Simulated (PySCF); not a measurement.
## Si₂H₅F: GW calculation

System: Si₂H₅F.
Method: G0W0 (PBE0)/STO-3G, RKS (PySCF 2.14.0).

The geometry comes from this level: PBE0-D4/def2-TZVP.

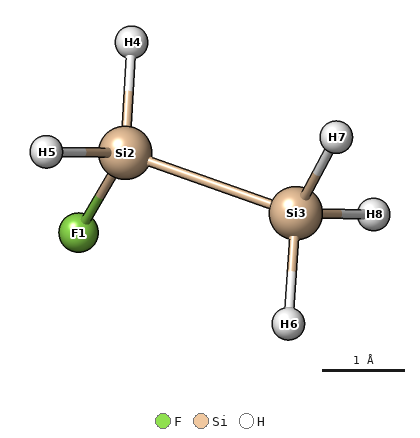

Figure 1. The structure as given in the input (ball-and-stick view, seen at a tilt; atoms are numbered from 1 in the order of the input).

Key numbers:

| quantity | value |
| --- | --- |
| outcome | converged |
| total energy | −673.353882 hartree |
| basis functions | 28 |
| HOMO | −4.72 eV |
| LUMO | 6.24 eV |
| dipole moment | 0.60 D |
| hardware | 1 thread of Arm Neoverse V1, 24 GiB of memory available, shared host |
| wall time | 4.8 s |
| peak memory | 0.24 GiB |

The input (run.py):
```python
# F[SiH2][SiH3]
from pyscf import gto, dft, gw

mol = gto.Mole()
mol.atom = '''
F     -2.015200     0.986100    -0.226800
Si    -0.575400     0.581100    -0.813600
Si     0.633500    -0.611200     0.800400
H     -0.798700    -0.237500    -2.033900
H      0.125700     1.834700    -1.195700
H      0.849500     0.218200     2.015100
H      1.955700    -0.971100     0.218900
H     -0.082900    -1.857400     1.179800
'''
mol.verbose = 3
mol.charge = 0
mol.max_memory = 1860
mol.basis = 'sto-3g'
mol.build()

myscf = dft.RKS(mol, xc='pbe0')
myscf.conv_tol = 1e-10
myscf.grids.level = 4
myscf.kernel()
if not myscf.converged:
    myscf = myscf.newton().run(myscf.mo_coeff, myscf.mo_occ)

e_final = myscf.e_tot
print('Final energy', e_final)

nocc = mol.nelec[0]
orbs = list(range(max(0, nocc - 2), min(mol.nao, nocc + 2)))
mygw = gw.GW(myscf, freq_int='ac')
mygw.orbs = orbs
mygw.kernel()
print('orbital   mean field (eV)   quasiparticle (eV)')
for p in orbs:
    print('%4d %12.4f %12.4f' % (p + 1, myscf.mo_energy[p] * 27.211386, mygw.mo_energy[p] * 27.211386))
```

Launched with:
```bash
OMP_NUM_THREADS=1 python run.py
```

Output:
```
converged SCF energy = -673.3538817569
Final energy -673.3538817568999

WARN: GW QP energies may not be sorted from min to max

orbital   mean field (eV)   quasiparticle (eV)
  20      -5.1929      -7.5664
  21      -4.7213      -6.7957
  22       6.2380      10.4029
  23       7.4718      11.9808
```

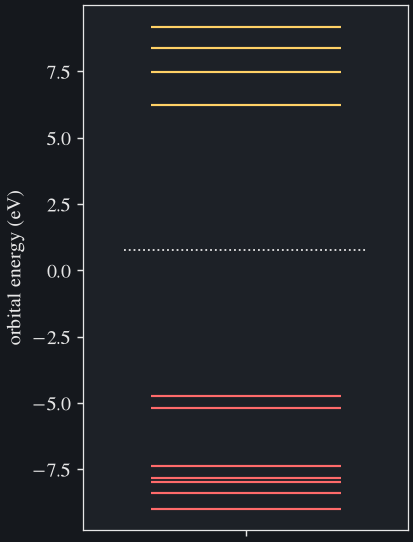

Figure 2. Orbital energies near the frontier; the dotted line parts filled from empty levels, and levels within 0.02 eV of each other stand side by side. Highest filled −4.72 eV, lowest empty 6.24 eV, 10.96 eV apart.
